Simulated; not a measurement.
**MnAsO6: one candidate structure**

Aim: relax MnAsO6 from this start, ZrTiF6 type (Fm-3m, No. 225), and see where it ends.

Computed with an electronic-structure code (DFT PBE, scalar-relativistic, plane waves, PAW, unless a step's input says otherwise).

### 1 The system as given

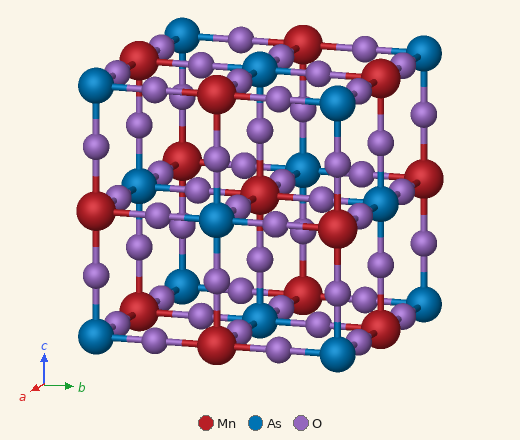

The starting structure, seen slightly off an axis (manganese red, arsenic blue, oxygen purple). Atoms on the faces are drawn again on the opposite ones. The cell drawn here is the conventional one.

As a file:

```
Mn As O
1.0
     0.00000    3.76307    3.76307
     3.76307    0.00000    3.76307
     3.76307    3.76307    0.00000
Mn As O
1 1 6
Direct
  0.50000 0.50000 0.50000
  0.00000 0.00000 0.00000
  0.24318 0.24318 0.75682
  0.75682 0.75682 0.24318
  0.75682 0.24318 0.24318
  0.24318 0.75682 0.75682
  0.24318 0.75682 0.24318
  0.75682 0.24318 0.75682
```

### 2 Quick check of gap, pressure and forces

Input file input.yaml:

```yaml
crystal:
  lattice:
    - [0.0, 3.7630713081, 3.7630713081]
    - [3.7630713081, 0.0, 3.7630713081]
    - [3.7630713081, 3.7630713081, 0.0]
  atoms:
    - { symbol: Mn, position: [0.5, 0.5, 0.5], spin: 4.0 }
    - { symbol: As, position: [0.0, 0.0, 0.0] }
    - { symbol: O, position: [0.24318, 0.24318, 0.75682] }
    - { symbol: O, position: [0.75682, 0.75682, 0.24318] }
    - { symbol: O, position: [0.75682, 0.24318, 0.24318] }
    - { symbol: O, position: [0.24318, 0.75682, 0.75682] }
    - { symbol: O, position: [0.24318, 0.75682, 0.24318] }
    - { symbol: O, position: [0.75682, 0.24318, 0.75682] }
basis:
  ecutwfc: 420
kpoints:
  mp_grid: { grid: [4, 4, 4] }
hamiltonian:
  xc: pbe
scf:
  occupations: { method: gaussian, width: 0.1 }
  lower_state_search: "off"
output:
  forces: true
  stress: true
  eigenvalues: true
  populations: true
magnetization:
  spin_polarized: true
```

The run is started by

```console
dft run input.yaml --threads 1 --pin off --max-ram 2560MiB --backend cpu --events-out ev --progress --plain --runs-dir out
```

Log, shortened:

```text
[...]
SCF converged after 16 iterations
Magnetization: 0.0038 μB (33.0019 up, 32.9981 down)
Absolute magnetization: 5.1253 μB (∫|ρ↑−ρ↓|, with the PAW one-centre terms)
Spin contamination: 2.1464 ħ² per cell (⟨S²⟩ above its minimum at these occupations)
[...]
Free energy (F): -12148.989670 eV
[...]
E sigma→0 (E₀):  -12148.984333 eV
Entropy (-TS):   -0.010675 eV (-1.334 meV/atom)
Fermi energy:    3.624373 eV
[...]
--- Forces (eV/Å), atoms counted from 1 ---
  atom   1  Mn     0.00000000    -0.00000000     0.00000000
  atom   2  As     0.00000000     0.00000000     0.00000000
  atom   3  O     -0.00000000    -0.00000000     0.47781037
[...]
  atom   7  O     -0.00000000     0.47781037     0.00000000
  atom   8  O      0.00000000    -0.47781037     0.00000000
[...]
--- Stress (GPa, compression-positive) ---
      -12.045796       0.000000      -0.000000
        0.000000     -12.045796       0.000000
       -0.000000      -0.000000     -12.045796
  P = ⅓ Tr σ = -12.0458 GPa (-120.458 kbar)
--- Band table (eV; the first three rows and the last of 16) ---
[...]
--- Löwdin populations: 8 sites ---
  site symbol       q [e]    m [muB]
     0     Mn     13.5950     2.4290
     1     As     13.0065     0.0870
     2      O      6.5123    -0.4265
     3      O      6.5123    -0.4265
     4      O      6.5123    -0.4265
     5      O      6.5123    -0.4265
     6      O      6.5123    -0.4265
     7      O      6.5123    -0.4265
  spilling = 0.004918 (of n_electrons = 66.000000)
```

Run time: 10 s. Hardware: 1 thread of Arm Neoverse V1, shared host; peak memory 0.4 GiB.

Site by site:

```tsv
atom	moment in the atom's sphere (μB)	Löwdin electrons
Mn1	2.18	13.59
As2	0.02	13.01
O3	-0.37	6.51
O4	-0.37	6.51
O5	-0.37	6.51
O6	-0.37	6.51
O7	-0.37	6.51
O8	-0.37	6.51
```

The Löwdin counts miss 0.32 of the 66 electrons, which the atomic orbitals do not span, so they are no charges.

The probe gives pressure -12.0 GPa, largest force 0.48 eV/Å, gap on this mesh none (metal). With stress or forces this large, a rough relaxation on a coarse mesh goes ahead of the careful one.

[end of part 1 of 3]
